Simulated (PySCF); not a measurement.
# C2H9GeOP: core binding energies at several levels of theory

How much do the core binding energies of C2H9GeOP (`C[O][Ge@H]([CH3])[PH2]`) depend on the level of theory, and what does each level cost?

The runs use PySCF 2.14.0, with density-fitted response routines of our own; the level of theory stands in each step. All values are computed, except where a source is named. Atoms count from 0, in the outputs and in this text.

## Step 1: Starting geometry

14 atoms, charge 0, multiplicity 1; geometry from: GFN2-xTB. The atoms were then displaced at random by about 0.01 Å, so the start is not that level's minimum.

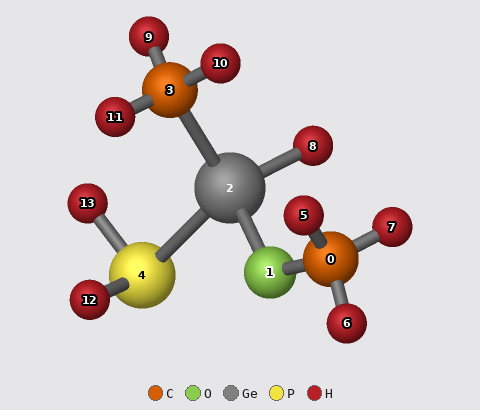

The starting geometry (carbon orange, oxygen green, germanium grey, phosphorus yellow, hydrogen red), atoms numbered; sticks join atoms by distance.

## Step 2: Optimising the geometry at PBE0-D3(BJ)/def2-SVP

The job: settings as JSON, then the geometry in Å.

```
{"job": {"xc": "PBE0", "basis": "def2-SVP", "d3": "d3bj", "grid": 1, "shake": 0.01, "kind": "geom"}, "charge": 0, "multiplicity": 1}
C     -2.177840    -0.369260    -0.166190
O     -0.941320    -0.949740    -0.028120
Ge     0.381840    -0.295020     0.949490
C      0.872530     1.555250     0.305570
P      1.926730    -2.002760     0.671870
H     -2.133190     0.616970    -0.699360
H     -2.805590    -1.027850    -0.757790
H     -2.662790    -0.170770     0.792490
H     -0.152000    -0.156500     2.409540
H      1.624160     1.992320     0.920900
H     -0.047070     2.186800     0.379670
H      1.176160     1.520330    -0.719320
H      1.934200    -1.764250    -0.697420
H      2.997010    -1.150590     0.910940
```

Launch:

```console
OMP_NUM_THREADS=1 python probes_run.py task.json out
```

One launch serves the whole session: the jobs run in the order shown.

Standard output:

```text
step   0  E = -2574.17023345  max force = 0.039141
step   1  E = -2574.17620320  max force = 0.005272
step   2  E = -2574.17653870  max force = 0.001506
step   3  E = -2574.17659280  max force = 0.000627
step   4  E = -2574.17663653  max force = 0.001180
step   5  E = -2574.17666634  max force = 0.001407
step   6  E = -2574.17669482  max force = 0.000893
step   7  E = -2574.17672016  max force = 0.000486
step   8  E = -2574.17673935  max force = 0.000779
step   9  E = -2574.17674844  max force = 0.000804
step  10  E = -2574.17675433  max force = 0.000409
optimisation converged
```

It took 1.7 min on 1 thread of Arm Neoverse V1, shared host; peak memory 0.59 GiB.

The steps of the relaxation:

| step | energy from step 0 (eV) | largest force component (eV/Å) |
| --- | --- | --- |
| 0 | 0.0000 | 2.0127 |
| 1 | -0.1624 | 0.2711 |
| 2 | -0.1716 | 0.0774 |
| 3 | -0.1730 | 0.0322 |
| 4 | -0.1742 | 0.0607 |
| 5 | -0.1750 | 0.0724 |
| 6 | -0.1758 | 0.0459 |
| 7 | -0.1765 | 0.0250 |
| 8 | -0.1770 | 0.0401 |
| 9 | -0.1773 | 0.0413 |
| 10 | -0.1774 | 0.0210 |

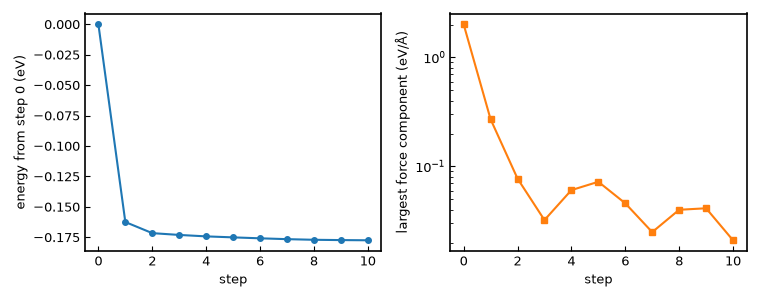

Energy and force, step by step.

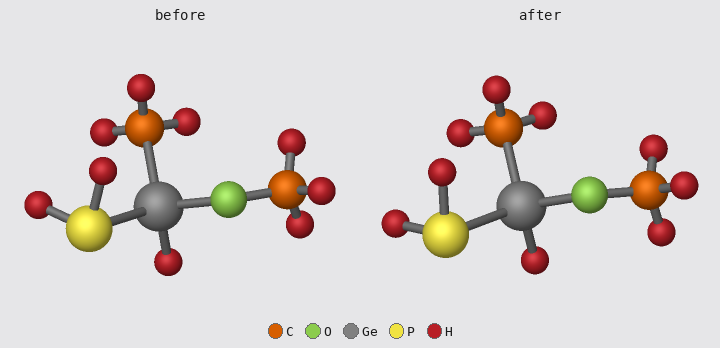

The geometry before (left) and after (right).

Distances of close pairs at the start and the end, largest changes first:

| bond | before (Å) | after (Å) | change (Å) |
| --- | --- | --- | --- |
| Ge2–C3 | 2.020 | 1.949 | -0.070 |
| P4–H13 | 1.389 | 1.431 | +0.043 |
| P4–H12 | 1.390 | 1.430 | +0.040 |
| C3–H9 | 1.065 | 1.100 | +0.035 |
| C3–H11 | 1.069 | 1.099 | +0.030 |
| C0–O1 | 1.373 | 1.396 | +0.023 |
| O1–Ge2 | 1.771 | 1.788 | +0.018 |
| C3–H10 | 1.118 | 1.101 | -0.017 |

The next job starts from the end point, and lists it.

| at the end point | value |
| --- | --- |
| point group (found at 0.08 Å tolerance) | C1 |
| rotational constants (GHz, main isotopes) | 3.744, 1.737, 1.334 |
| dipole moment (D) | 2.31 |

## Step 3: Core-electron binding energies: SCAN, X2C

The job: settings as JSON, then the geometry in Å.

```
{"job": {"kind": "xps"}, "charge": 0, "multiplicity": 1}
C     -2.236149    -0.371051    -0.212020
O     -0.958214    -0.932877    -0.187985
Ge     0.301943    -0.263439     0.889831
C      0.883547     1.463002     0.196099
P      1.930456    -1.909693     0.851995
H     -2.239333     0.680822    -0.561945
H     -2.863468    -0.950071    -0.909017
H     -2.730988    -0.393836     0.779253
H     -0.306273    -0.118260     2.307408
H      1.684834     1.877750     0.825089
H      0.046603     2.177531     0.181821
H      1.263067     1.340993    -0.828370
H      2.312377    -1.577200    -0.485038
H      2.910452    -1.038137     1.425511
```

Level: delta-SCF UKS SCAN, pcX-2 on the ionised atom, pcseg-1 elsewhere, spin-free X2C.

Standard output:

```text
ground state, core basis on atom 0 (C), 163 functions
  cycle   1  E = -2592.78849184  |g| = 7.28e-01
  cycle   2  E = -2592.40756346  |g| = 1.51e+00
  cycle   3  E = -2592.89442238  |g| = 2.25e-01
  cycle   4  E = -2592.90613475  |g| = 6.39e-02
  cycle   5  E = -2592.90713774  |g| = 1.84e-02
  cycle   6  E = -2592.90724284  |g| = 5.33e-03
  cycle   7  E = -2592.90725580  |g| = 1.29e-03
  cycle   8  E = -2592.90724997  |g| = 5.40e-04
  cycle   9  E = -2592.90725335  |g| = 8.39e-05
  E(ground) = -2593.06870873 Eh
hole in C 1s of atom 0
  cycle   1  E = -2581.62238221  |g| = 1.50e+00
  cycle   2  E = -2578.91378676  |g| = 2.43e+00
  cycle   3  E = -2581.70470338  |g| = 9.71e-01
  cycle   4  E = -2582.09067349  |g| = 4.74e-01
  cycle   5  E = -2582.16630673  |g| = 1.53e-01
  cycle   6  E = -2582.17452918  |g| = 5.41e-02
  cycle   7  E = -2582.17654280  |g| = 1.44e-02
  cycle   8  E = -2582.17667050  |g| = 6.61e-03
  cycle   9  E = -2582.17669905  |g| = 1.99e-03
  cycle  10  E = -2582.17670080  |g| = 1.05e-03
  cycle  11  E = -2582.17670528  |g| = 4.36e-04
  E(ion) = -2582.33759091 Eh   <S^2> = 0.7718   hole on atom = 1.000   binding energy = 292.009 eV
ground state, core basis on atom 1 (O), 163 functions
  cycle   1  E = -2592.93873032  |g| = 1.01e-01
  cycle   2  E = -2592.93744946  |g| = 9.42e-02
  cycle   3  E = -2592.93836933  |g| = 6.51e-02
  cycle   4  E = -2592.93912412  |g| = 6.58e-03
  cycle   5  E = -2592.93913806  |g| = 1.09e-03
  cycle   6  E = -2592.93913702  |g| = 2.17e-04
  E(ground) = -2593.09799970 Eh
hole in O 1s of atom 1
  cycle   1  E = -2572.35159730  |g| = 2.23e+00
  cycle   2  E = -2571.06504542  |g| = 2.47e+00
  cycle   3  E = -2572.97105064  |g| = 6.59e-01
  cycle   4  E = -2573.14666621  |g| = 2.69e-01
  cycle   5  E = -2573.18998257  |g| = 8.86e-02
  cycle   6  E = -2573.19382867  |g| = 2.43e-02
  cycle   7  E = -2573.19418532  |g| = 9.25e-03
  cycle   8  E = -2573.19423188  |g| = 2.90e-03
  cycle   9  E = -2573.19423783  |g| = 1.40e-03
  cycle  10  E = -2573.19423865  |g| = 3.94e-04
  E(ion) = -2573.35404032 Eh   <S^2> = 0.7627   hole on atom = 1.000   binding energy = 537.261 eV
ground state, core basis on atom 3 (C), 163 functions
  cycle   1  E = -2592.90619428  |g| = 9.31e-02
  cycle   2  E = -2592.90289931  |g| = 1.51e-01
  cycle   3  E = -2592.90711717  |g| = 2.39e-02
  cycle   4  E = -2592.90721190  |g| = 8.71e-03
  cycle   5  E = -2592.90723364  |g| = 1.25e-03
  cycle   6  E = -2592.90723540  |g| = 3.27e-04
  E(ground) = -2593.06856933 Eh
hole in C 1s of atom 3
  cycle   1  E = -2581.66017161  |g| = 1.51e+00
  cycle   2  E = -2580.83625685  |g| = 1.87e+00
  cycle   3  E = -2582.14410970  |g| = 4.41e-01
  cycle   4  E = -2582.16821357  |g| = 4.01e-01
  cycle   5  E = -2582.23657722  |g| = 9.09e-02
  cycle   6  E = -2582.23950360  |g| = 3.72e-02
  cycle   7  E = -2582.24038875  |g| = 5.75e-03
  cycle   8  E = -2582.24041819  |g| = 2.28e-03
  cycle   9  E = -2582.24042265  |g| = 8.89e-04
  cycle  10  E = -2582.24042309  |g| = 3.67e-04
  E(ion) = -2582.40116505 Eh   <S^2> = 0.7686   hole on atom = 1.000   binding energy = 290.275 eV
ground state, core basis on atom 4 (P), 174 functions
  cycle   1  E = -2593.01917278  |g| = 3.40e-01
  cycle   2  E = -2593.01890635  |g| = 4.35e-02
  cycle   3  E = -2593.01816479  |g| = 6.63e-02
  cycle   4  E = -2593.01958332  |g| = 5.79e-03
  cycle   5  E = -2593.01958922  |g| = 4.24e-03
  cycle   6  E = -2593.01959091  |g| = 8.39e-04
  cycle   7  E = -2593.01959012  |g| = 1.07e-04
  E(ground) = -2593.15134591 Eh
hole in P 1s of atom 4
  cycle   1  E = -2512.86041278  |g| = 4.72e+00
  cycle   2  E = -2508.13717336  |g| = 3.10e+00
  cycle   3  E = -2490.07329647  |g| = 4.55e+00
  cycle   4  E = -2513.10802806  |g| = 1.27e+00
  cycle   5  E = -2513.82355384  |g| = 6.19e-01
  cycle   6  E = -2513.99467030  |g| = 2.20e-01
  cycle   7  E = -2514.01051539  |g| = 1.05e-01
  cycle   8  E = -2514.01574784  |g| = 2.70e-02
  cycle   9  E = -2514.01615028  |g| = 5.78e-03
  cycle  10  E = -2514.01616712  |g| = 2.29e-03
  cycle  11  E = -2514.01616816  |g| = 5.55e-04
  cycle  12  E = -2514.01616985  |g| = 2.31e-04
  E(ion) = -2514.14850594 Eh   <S^2> = 0.7520   hole on atom = 1.000   binding energy = 2149.777 eV
hole in P 2p of atom 4
  cycle   1  E = -2587.59793863  |g| = 1.38e+00
  cycle   2  E = -2585.64464638  |g| = 1.81e+00
  cycle   3  E = -2587.44764620  |g| = 1.00e+00
  cycle   4  E = -2587.95647146  |g| = 2.07e-01
  cycle   5  E = -2587.98075059  |g| = 1.67e-01
  cycle   6  E = -2587.99241817  |g| = 4.55e-02
  cycle   7  E = -2587.99328375  |g| = 1.68e-02
  cycle   8  E = -2587.99344990  |g| = 4.33e-03
  cycle   9  E = -2587.99345641  |g| = 1.86e-03
  cycle  10  E = -2587.99346119  |g| = 5.02e-04
  cycle  11  E = -2587.99345954  |g| = 2.51e-04
  E(ion) = -2588.13590249 Eh   <S^2> = 0.7537   hole on atom = 1.002   binding energy = 136.477 eV
  2p3/2 = 136.243 eV   2p1/2 = 137.134 eV
```

Run time: 44 s. Hardware: 1 thread of Arm Neoverse V1, shared host; peak memory 0.62 GiB.

Binding energies by hole, beside the orbital energy of the ground state; the difference holds orbital relaxation and, for a density functional, its self-interaction error:

| hole | stands for | environment | ΔSCF (eV; 2p as the shell's mean) | −ε (eV) | ⟨S²⟩ |
| --- | --- | --- | --- | --- | --- |
| C1s on C0 | C0 | methyl carbon bonded to O | 292.01 | 274.7 | 0.772 |
| O1s on O1 | O1 | oxygen bonded to C, Ge | 537.26 | 516.2 | 0.763 |
| C1s on C3 | C3 | methyl carbon bonded to Ge | 290.27 | 273.7 | 0.769 |
| P1s on P4 | P4 | phosphorus bonded to Ge, 2 H | 2149.78 | 2092.7 | 0.752 |
| P2p on P4 | P4 | phosphorus bonded to Ge, 2 H | 136.54 | 125.7 | 0.754 |

With the spin-orbit splitting: P4 2p3/2 136.24, 2p1/2 137.13 eV. The table gives each 2p level as the mean over the whole 2p shell (two parts 2p3/2, one part 2p1/2), which differs a little from the single hole in the log.

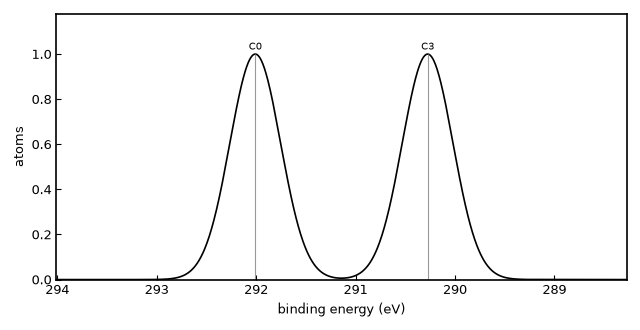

The C1s photoelectron lines, weighted by the number of atoms. Lines are broadened to a width of 0.60 eV (Gaussian).

## Step 4: Core holes by ΔSCF: B3LYP, X2C

The job, as its differences from that of step 3:

```diff
@@ -1,2 +1,2 @@
-{"job": {"kind": "xps"}, "charge": 0, "multiplicity": 1}
+{"job": {"kind": "xps", "xc": "B3LYP"}, "charge": 0, "multiplicity": 1}
 C     -2.236149    -0.371051    -0.212020
```

With the program's defaults for keys left out, this is: delta-SCF UKS B3LYP, pcX-2 on the ionised atom, pcseg-1 elsewhere, spin-free X2C.

Standard output:

```text
ground state, core basis on atom 0 (C), 163 functions
  cycle   1  E = -2592.96933802  |g| = 7.18e-01
  cycle   2  E = -2592.68319077  |g| = 1.38e+00
  cycle   3  E = -2593.07370020  |g| = 1.42e-01
  cycle   4  E = -2593.07779069  |g| = 5.76e-02
  cycle   5  E = -2593.07860821  |g| = 1.11e-02
  cycle   6  E = -2593.07863976  |g| = 2.98e-03
  cycle   7  E = -2593.07864375  |g| = 4.36e-04
  E(ground) = -2593.08281336 Eh
hole in C 1s of atom 0
  cycle   1  E = -2581.79692460  |g| = 1.50e+00
  cycle   2  E = -2579.37676519  |g| = 2.39e+00
  cycle   3  E = -2582.01854587  |g| = 8.11e-01
  cycle   4  E = -2582.28106415  |g| = 4.15e-01
  cycle   5  E = -2582.33952501  |g| = 1.13e-01
  cycle   6  E = -2582.34448630  |g| = 3.20e-02
  cycle   7  E = -2582.34516755  |g| = 7.76e-03
  cycle   8  E = -2582.34520456  |g| = 3.10e-03
  cycle   9  E = -2582.34521218  |g| = 9.14e-04
  cycle  10  E = -2582.34521270  |g| = 4.29e-04
  E(ion) = -2582.34927332 Eh   <S^2> = 0.7611   hole on atom = 1.000   binding energy = 292.075 eV
ground state, core basis on atom 1 (O), 163 functions
  cycle   1  E = -2593.10903506  |g| = 7.13e-02
  cycle   2  E = -2593.10857107  |g| = 6.22e-02
  cycle   3  E = -2593.10900064  |g| = 3.79e-02
  cycle   4  E = -2593.10924470  |g| = 2.76e-03
  cycle   5  E = -2593.10924861  |g| = 5.64e-04
  cycle   6  E = -2593.10924997  |g| = 9.69e-05
  E(ground) = -2593.11275202 Eh
hole in O 1s of atom 1
  cycle   1  E = -2572.53755587  |g| = 2.24e+00
  cycle   2  E = -2572.07221821  |g| = 2.25e+00
  cycle   3  E = -2573.33542995  |g| = 3.43e-01
  cycle   4  E = -2573.36831475  |g| = 1.06e-01
  cycle   5  E = -2573.37387931  |g| = 3.02e-02
  cycle   6  E = -2573.37433505  |g| = 6.57e-03
  cycle   7  E = -2573.37435861  |g| = 2.07e-03
  cycle   8  E = -2573.37435944  |g| = 5.72e-04
  cycle   9  E = -2573.37435965  |g| = 2.39e-04
  E(ion) = -2573.37765293 Eh   <S^2> = 0.7574   hole on atom = 1.000   binding energy = 537.019 eV
ground state, core basis on atom 3 (C), 163 functions
  cycle   1  E = -2593.07836216  |g| = 6.13e-02
  cycle   2  E = -2593.07746309  |g| = 8.29e-02
  cycle   3  E = -2593.07871428  |g| = 1.66e-02
  cycle   4  E = -2593.07876690  |g| = 2.81e-03
  cycle   5  E = -2593.07876982  |g| = 6.77e-04
  cycle   6  E = -2593.07876888  |g| = 1.26e-04
  E(ground) = -2593.08240773 Eh
hole in C 1s of atom 3
  cycle   1  E = -2581.83577943  |g| = 1.51e+00
  cycle   2  E = -2581.21809006  |g| = 1.79e+00
  cycle   3  E = -2582.35971750  |g| = 3.23e-01
  cycle   4  E = -2582.38188173  |g| = 2.48e-01
  cycle   5  E = -2582.40746618  |g| = 4.92e-02
  cycle   6  E = -2582.40839802  |g| = 1.54e-02
  cycle   7  E = -2582.40855935  |g| = 2.19e-03
  cycle   8  E = -2582.40856255  |g| = 8.88e-04
  cycle   9  E = -2582.40856374  |g| = 4.23e-04
  E(ion) = -2582.41225661 Eh   <S^2> = 0.7606   hole on atom = 1.000   binding energy = 290.350 eV
ground state, core basis on atom 4 (P), 174 functions
  cycle   1  E = -2593.17214274  |g| = 1.93e-01
  cycle   2  E = -2593.17224885  |g| = 3.37e-02
  cycle   3  E = -2593.17226687  |g| = 1.96e-02
  cycle   4  E = -2593.17232671  |g| = 6.06e-03
  cycle   5  E = -2593.17233779  |g| = 1.01e-03
  cycle   6  E = -2593.17233946  |g| = 2.83e-04
  E(ground) = -2593.17637294 Eh
hole in P 1s of atom 4
  cycle   1  E = -2513.08396653  |g| = 4.76e+00
  cycle   2  E = -2511.63886445  |g| = 2.53e+00
  cycle   3  E = -2508.37340888  |g| = 2.65e+00
  cycle   4  E = -2514.18406339  |g| = 2.98e-01
  cycle   5  E = -2514.21226304  |g| = 1.99e-01
  cycle   6  E = -2514.23203960  |g| = 3.57e-02
  cycle   7  E = -2514.23258937  |g| = 2.18e-02
  cycle   8  E = -2514.23281522  |g| = 5.88e-03
  cycle   9  E = -2514.23283003  |g| = 1.40e-03
  cycle  10  E = -2514.23283148  |g| = 4.47e-04
  E(ion) = -2514.23684850 Eh   <S^2> = 0.7518   hole on atom = 1.000   binding energy = 2148.054 eV
hole in P 2p of atom 4
  cycle   1  E = -2587.77621543  |g| = 1.37e+00
  cycle   2  E = -2586.57765144  |g| = 1.68e+00
  cycle   3  E = -2587.87306378  |g| = 7.55e-01
  cycle   4  E = -2588.14742933  |g| = 1.59e-01
  cycle   5  E = -2588.15645704  |g| = 1.16e-01
  cycle   6  E = -2588.16249076  |g| = 2.84e-02
  cycle   7  E = -2588.16284461  |g| = 8.69e-03
  cycle   8  E = -2588.16288592  |g| = 2.14e-03
  cycle   9  E = -2588.16288728  |g| = 7.38e-04
  cycle  10  E = -2588.16288839  |g| = 1.58e-04
  E(ion) = -2588.16688518 Eh   <S^2> = 0.7525   hole on atom = 1.002   binding energy = 136.315 eV
  2p3/2 = 136.080 eV   2p1/2 = 136.965 eV
```

Run time: 63 s. Hardware: 1 thread of Arm Neoverse V1, shared host; peak memory 0.7 GiB.

Binding energies by hole, beside the orbital energy of the ground state; the difference holds orbital relaxation and, for a density functional, its self-interaction error:

| hole | stands for | environment | ΔSCF (eV; 2p as the shell's mean) | −ε (eV) | ⟨S²⟩ |
| --- | --- | --- | --- | --- | --- |
| C1s on C0 | C0 | methyl carbon bonded to O | 292.07 | 278.1 | 0.761 |
| O1s on O1 | O1 | oxygen bonded to C, Ge | 537.02 | 520.4 | 0.757 |
| C1s on C3 | C3 | methyl carbon bonded to Ge | 290.35 | 277.0 | 0.761 |
| P1s on P4 | P4 | phosphorus bonded to Ge, 2 H | 2148.05 | 2102.2 | 0.752 |
| P2p on P4 | P4 | phosphorus bonded to Ge, 2 H | 136.37 | 128.0 | 0.752 |

With the spin-orbit splitting: P4 2p3/2 136.08, 2p1/2 136.96 eV. The table gives each 2p level as the mean over the whole 2p shell (two parts 2p3/2, one part 2p1/2), which differs a little from the single hole in the log.

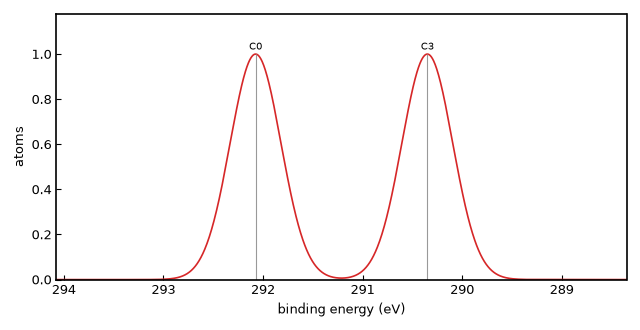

The C1s photoelectron lines, weighted by the number of atoms. Lines are broadened to a width of 0.60 eV (Gaussian).

(Continued in part 2 of 3.)
